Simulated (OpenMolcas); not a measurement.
**Single-point calculation of AlClO (part 1 of 2)**

AlClO, computed with HF/STO-3G, UHF (OpenMolcas 26.06).

A bond length was changed on purpose from its optimised value.

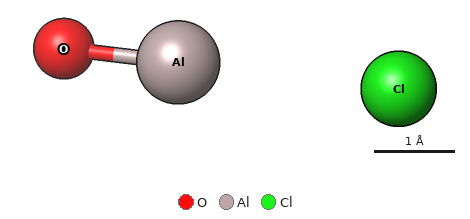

The structure as given in the input (ball-and-stick view, seen at a tilt). Sticks mark near contacts.

## The input
```
* AlClO Hartree-Fock
>>> EXPORT MOLCAS_PRINT=2

&GATEWAY
  BasLib=$CurrDir
  Coord
  3
  angstrom
  O        0.170552       2.688644       0.390319
  Al       0.072422       1.141604       0.165739
  Cl      -0.116820      -1.841490      -0.267330
  Basis=STO-3G
  Group=NoSym

&SEWARD

&SCF
  UHF
  Thresholds=1e-10 1e-07 1e-07 1e-05
  Scramble=0.25
  PrOrbitals=1 1
```

Machine: 1 thread of Arm Neoverse V2, 24 GiB of memory available, shared host.

Launch command:
```bash
export MOLCAS_MEM=1860
pymolcas job.input > job.log
```

## Log
```
--- Start Module: gateway ---

                                              &GATEWAY

                       available to each process: 1.9 GB of memory, 1 thread

 Basis Set     1 Label: O.STO-3G
 Basis set is read from library:.
 basistype.tbl is not found

 Basis Set     2 Label: AL.STO-3G
 Basis set is read from library:.
 basistype.tbl is not found

 Basis Set     3 Label: CL.STO-3G
 Basis set is read from library:.
 basistype.tbl is not found

++    Symmetry information:
      ---------------------

                    Character Table for C1

                             E
                    a        1  x, y, xy, Rz, z, xz, Ry, yz, Rx, I
--

++    Basis set information:
      ----------------------

      Basis set label: O.STO-3G.........

      Electronic valence basis set:
      ------------------
      Associated Effective Charge   8.000000 au
      Associated Actual Charge      8.000000 au
      Nuclear Model: Point charge

      Shell  nPrim  nBasis  Cartesian Spherical Contaminant
         s       6       2        X
         p       3       1        X

      Basis set label: AL.STO-3G.........

      Electronic valence basis set:
      ------------------
      Associated Effective Charge  13.000000 au
      Associated Actual Charge     13.000000 au
      Nuclear Model: Point charge

      Shell  nPrim  nBasis  Cartesian Spherical Contaminant
         s       9       3        X
         p       6       2        X

      Basis set label: CL.STO-3G.........

      Electronic valence basis set:
      ------------------
      Associated Effective Charge  17.000000 au
      Associated Actual Charge     17.000000 au
      Nuclear Model: Point charge

      Shell  nPrim  nBasis  Cartesian Spherical Contaminant
         s       9       3        X
         p       6       2        X
--

++    Molecular structure info:
      -------------------------

                    ************************************************
                    **** Cartesian Coordinates / bohr, angstrom ****
                    ************************************************

     Center  Label                x              y              z                     x              y              z
        1      O1               0.322297       5.080801       0.737596              0.170552       2.688644       0.390319
        2      AL2              0.136858       2.157319       0.313201              0.072422       1.141604       0.165739
        3      CL3             -0.220758      -3.479912      -0.505180             -0.116820      -1.841490      -0.267330

                    ***************************************
                    *    InterNuclear Distances / bohr    *
                    ***************************************

               1 O1            2 AL2           3 CL3
    1 O1       0.000000
    2 AL2      2.959940        0.000000
    3 CL3      8.667480        5.707540        0.000000

                    *******************************************
                    *    InterNuclear Distances / angstrom    *
                    *******************************************

               1 O1            2 AL2           3 CL3
    1 O1       0.000000
    2 AL2      1.566333        0.000000
    3 CL3      4.586633        3.020300        0.000000
--

            Nuclear Potential Energy             89.54739638 au

--- Stop Module: gateway /rc=_RC_ALL_IS_WELL_ ---

--- Start Module: seward ---

                                              &SEWARD

                       available to each process: 1.9 GB of memory, 1 thread

               SEWARD will generate:
                  Multipole Moment integrals up to order  2
                  Kinetic Energy integrals
                  Nuclear Attraction integrals (point charge)
                  One-Electron Hamiltonian integrals
                  Velocity integrals
                  Orbital angular momentum around (  0.0145   0.2282   0.0331 )
                  Velocity quadrupole around (  0.0145   0.2282   0.0331 )
                  Two-Electron Repulsion integrals

                   Integrals are discarded if absolute value <: 1.00E-14
                   Integral cutoff threshold is set to       <: 1.00E-16

            Nuclear Potential Energy             89.54739638 au

      Basis set specifications :
      Symmetry species         a
      Basis functions           23

--- Stop Module: seward /rc=_RC_ALL_IS_WELL_ ---

--- Start Module: scf ---

                                                &SCF

                       available to each process: 1.9 GB of memory, 1 thread

++    Input section:
      --------------

      Header of the integral files:

      Cartesian coordinates in angstrom:
      -----------------------------------------------------
      No.  Label        X            Y            Z
      -----------------------------------------------------
       1   O1         0.17055200   2.68864400   0.39031900
       2   AL2        0.07242200   1.14160400   0.16573900
       3   CL3       -0.11682000  -1.84149000  -0.26733000
      -----------------------------------------------------
      Nuclear repulsion energy =   89.54739638
--

++    Orbital specifications:
      -----------------------

      Symmetry species               1
                                     a
      Frozen orbitals                0
      Occupied orbitals alpha       19
      Occupied orbitals beta        19
      Secondary orbitals alpha       4
      Secondary orbitals beta        4
      Deleted orbitals               0
      Total number of orbitals      23
      Number of basis functions     23
--

      Molecular charge                           0.000

++    Optimization specifications:
      ----------------------------

      SCF Algorithm: Conventional USCF
      D(i)-D(i-1) density differences are used
      Number of density matrices in core                 5
      Maximum number of NDDO SCF iterations            400
      Maximum number of HF SCF iterations              400
      Threshold for SCF energy change             1.00E-10
      Threshold for density matrix                1.00E-07
      Threshold for Fock matrix                   1.00E-07
      Threshold for linear dependence             1.00E-09
      Threshold at which DIIS is turned on        1.50E-01
      Maximum depth in the DIIS procedure                5
      Maximum depth in the BFGS Hessian update          30
      Threshold at which QNR/C2DIIS is turned on  7.50E-02
      Threshold for Norm(delta) (QNR/C2DIIS)      1.00E-05
      All orbitals punched on: UHFORB
--

      Input vectors read from INPORB
      Orbital file label: *Guess orbitals
      Start orbitals are scrambled in order to introduce symmetry breaking

++ Convergence information
                               UHF SCF        iterations: Energy and convergence statistics

Iter     Tot. SCF        One-elec.       Two-elec.     Energy      Max Dij or  Max Fij      DNorm      TNorm      AccCon     Time
         Energy          Energy          Energy        Change      Delta Norm                                                in Sec.
   1  -766.649142295 -1250.717039350   394.520500679   0.00E+00    6.74E-01*   2.11E-01*    9.65E+00   1.03E+02   None         0.
   2  -763.685992863 -1245.425229729   392.191840490   2.96E+00*   9.74E-01*   3.70E-01*    6.66E+00   1.04E+02   EDIIS        0.
   3  -763.875367205 -1247.439363727   394.016600147  -1.89E-01*   6.01E-01*   1.56E-01*    5.33E+00   1.04E+02   EDIIS        0.
   4  -767.206606295 -1248.646120373   391.892117702  -3.33E+00*   3.77E-01*   1.34E-01*    2.70E+00   1.03E+02   EDIIS        0.
   5  -767.221234257 -1249.037344110   392.268713478  -1.46E-02*   6.63E-02*   5.45E-02*    1.47E+00   1.03E+02   EDIIS        0.
   6  -767.295272881 -1248.786101698   391.943432442  -7.40E-02*   5.19E-02*   9.84E-03*    3.32E-01   1.03E+02   c2DIIS       0.
   7  -767.297803776 -1248.790468182   391.945268031  -2.53E-03*   8.46E-02*   8.04E-03*    1.83E-01   1.03E+02   QNRc2DIIS    0.
   8  -767.299054285 -1248.779491875   391.933041213  -1.25E-03*   2.47E-01*   6.44E-03*    1.41E-01   1.03E+02   QNRc2DIIS    0.
   9  -767.300421275 -1248.786858201   391.939040550  -1.37E-03*   3.14E-02*   3.38E-03*    4.05E-01   1.03E+02   QNRc2DIIS    0.
  10  -767.300557372 -1248.790162310   391.942208562  -1.36E-04*   9.25E-03*   1.79E-03*    5.24E-02   1.03E+02   QNRc2DIIS    0.
  11  -767.300564830 -1248.790850563   391.942889357  -7.46E-06*   5.21E-02*   1.61E-03*    1.54E-02   1.03E+02   QNRc2DIIS    0.
  12  -767.300473383 -1248.796581409   391.948711650   9.14E-05*   7.28E-03*   1.11E-03*    8.22E-02   1.03E+02   QNRc2DIIS    0.
  13  -767.300483051 -1248.794850184   391.946970756  -9.67E-06*   1.16E-02*   5.85E-04*    1.23E-02   1.03E+02   QNRc2DIIS    0.
  14  -767.300490989 -1248.793435831   391.945548467  -7.94E-06*   4.25E-03*   2.97E-04*    1.97E-02   1.03E+02   QNRc2DIIS    0.
  15  -767.300492803 -1248.793294623   391.945405443  -1.81E-06*   1.77E-02*   3.93E-04*    7.15E-03   1.03E+02   QNRc2DIIS    0.
  16  -767.300499937 -1248.793529043   391.945632730  -7.13E-06*   1.50E-02*   4.19E-04*    2.94E-02   1.03E+02   QNRc2DIIS    0.
  17  -767.300486777 -1248.794265799   391.946382646   1.32E-05*   3.55E-02*   7.05E-04*    2.50E-02   1.03E+02   QNRc2DIIS    0.
  18  -767.300482058 -1248.793249976   391.945371542   4.72E-06*   9.48E-03*   2.94E-04*    5.90E-02   1.03E+02   QNRc2DIIS    0.
  19  -767.300484473 -1248.793514257   391.945633409  -2.41E-06*   2.72E-03*   6.47E-05*    1.58E-02   1.03E+02   QNRc2DIIS    0.
  20  -767.300484426 -1248.793441789   391.945560987   4.66E-08*   2.51E-03*   7.78E-05*    4.47E-03   1.03E+02   QNRc2DIIS    0.
  21  -767.300484605 -1248.793460761   391.945579781  -1.79E-07*   5.15E-03*   9.78E-05*    4.12E-03   1.03E+02   QNRc2DIIS    0.
  22  -767.300484548 -1248.793542422   391.945661498   5.64E-08*   2.16E-03*   1.65E-04*    8.52E-03   1.03E+02   QNRc2DIIS    0.
  23  -767.300485214 -1248.793425396   391.945543806  -6.66E-07*   9.19E-03*   1.90E-04*    3.42E-03   1.03E+02   QNRc2DIIS    0.
  24  -767.300484308 -1248.793409631   391.945528946   9.06E-07*   9.49E-04*   8.76E-05*    1.50E-02   1.03E+02   QNRc2DIIS    0.
  25  -767.300484365 -1248.793631984   391.945751243  -5.66E-08*   1.71E-03*   8.08E-05*    1.57E-03   1.03E+02   QNRc2DIIS    0.
  26  -767.300484388 -1248.793658926   391.945778162  -2.33E-08*   3.64E-04*   4.82E-05*    2.82E-03   1.03E+02   QNRc2DIIS    0.
  27  -767.300484407 -1248.793606730   391.945725947  -1.87E-08*   3.59E-04*   4.72E-05*    5.80E-04   1.03E+02   QNRc2DIIS    0.
  28  -767.300484427 -1248.793594091   391.945713288  -1.98E-08*   3.74E-03*   5.49E-05*    5.86E-04   1.03E+02   QNRc2DIIS    0.
  29  -767.300484613 -1248.793487271   391.945606282  -1.86E-07*   9.68E-03*   5.25E-05*    6.02E-03   1.03E+02   QNRc2DIIS    0.
  30  -767.300484870 -1248.793915211   391.946033965  -2.57E-07*   1.41E-02*   1.15E-04*    1.59E-02   1.03E+02   QNRc2DIIS    0.
  31  -767.300485140 -1248.793478117   391.945596601  -2.71E-07*   1.29E-02*   1.49E-04*    2.26E-02   1.03E+02   QNRc2DIIS    0.
  32  -767.300484419 -1248.793565570   391.945684775   7.21E-07*   2.29E-02*   6.70E-05*    1.96E-02   1.03E+02   QNRc2DIIS    0.
  33  -767.300484279 -1248.793857380   391.945976725   1.41E-07*   5.55E-02*   2.55E-04*    3.43E-02   1.03E+02   QNRc2DIIS    0.
  34  -767.300486251 -1248.793163911   391.945281285  -1.97E-06*   5.06E-02*   4.08E-04*    8.39E-02   1.03E+02   QNRc2DIIS    0.
  35  -767.300485069 -1248.793800513   391.945919068   1.18E-06*   1.06E-02*   2.94E-04*    7.62E-02   1.03E+02   QNRc2DIIS    0.
  36  -767.300484792 -1248.793776889   391.945895721   2.76E-07*   1.19E-02*   1.98E-04*    1.59E-02   1.03E+02   QNRc2DIIS    0.
  37  -767.300483971 -1248.793582330   391.945701982   8.21E-07*   3.62E-03*   2.97E-04*    1.92E-02   1.03E+02   QNRc2DIIS    0.
  38  -767.300484101 -1248.793755511   391.945875035  -1.30E-07*   1.22E-02*   2.23E-04*    5.44E-03   1.03E+02   QNRc2DIIS    0.
  39  -767.300484945 -1248.793920445   391.946039124  -8.44E-07*   1.61E-02*   1.79E-04*    1.84E-02   1.03E+02   QNRc2DIIS    0.
  40  -767.300484376 -1248.794606118   391.946725366   5.70E-07*   1.42E-02*   8.65E-04*    2.62E-02   1.03E+02   QNRc2DIIS    0.
  41  -767.300484144 -1248.794182536   391.946302015   2.31E-07*   2.82E-03*   3.61E-04*    2.30E-02   1.03E+02   QNRc2DIIS    0.
  42  -767.300483331 -1248.794049223   391.946169516   8.13E-07*   5.31E-03*   4.63E-04*    4.63E-03   1.03E+02   QNRc2DIIS    0.
  43  -767.300484498 -1248.793829222   391.945948349  -1.17E-06*   3.30E-03*   1.72E-04*    8.61E-03   1.03E+02   QNRc2DIIS    0.
  44  -767.300484538 -1248.793537607   391.945656693  -4.04E-08*   3.53E-03*   2.93E-04*    5.07E-03   1.03E+02   QNRc2DIIS    0.
  45  -767.300484509 -1248.793488269   391.945607384   2.89E-08*   2.90E-03*   2.35E-04*    5.50E-03   1.03E+02   QNRc2DIIS    0.
  46  -767.300485062 -1248.793631083   391.945749645  -5.53E-07*   7.80E-03*   2.73E-04*    4.61E-03   1.03E+02   QNRc2DIIS    0.
  47  -767.300483682 -1248.793704637   391.945824579   1.38E-06*   1.86E-03*   2.10E-04*    1.24E-02   1.03E+02   QNRc2DIIS    0.
  48  -767.300483855 -1248.793618137   391.945737906  -1.73E-07*   6.59E-02*   1.89E-04*    2.91E-03   1.03E+02   QNRc2DIIS    0.
  49  -767.300489859 -1248.792259361   391.944373126  -6.00E-06*   8.74E-02*   8.21E-04*    1.02E-01   1.03E+02   QNRc2DIIS    0.
  50  -767.300483516 -1248.793632801   391.945752909   6.34E-06*   6.10E-03*   6.13E-05*    1.34E-01   1.03E+02   QNRc2DIIS    0.
```

The OpenMolcas run behind this (3 atoms in its input) needed 3.3 s on one thread of Arm Neoverse V2. The machine was shared, so the time is rough.
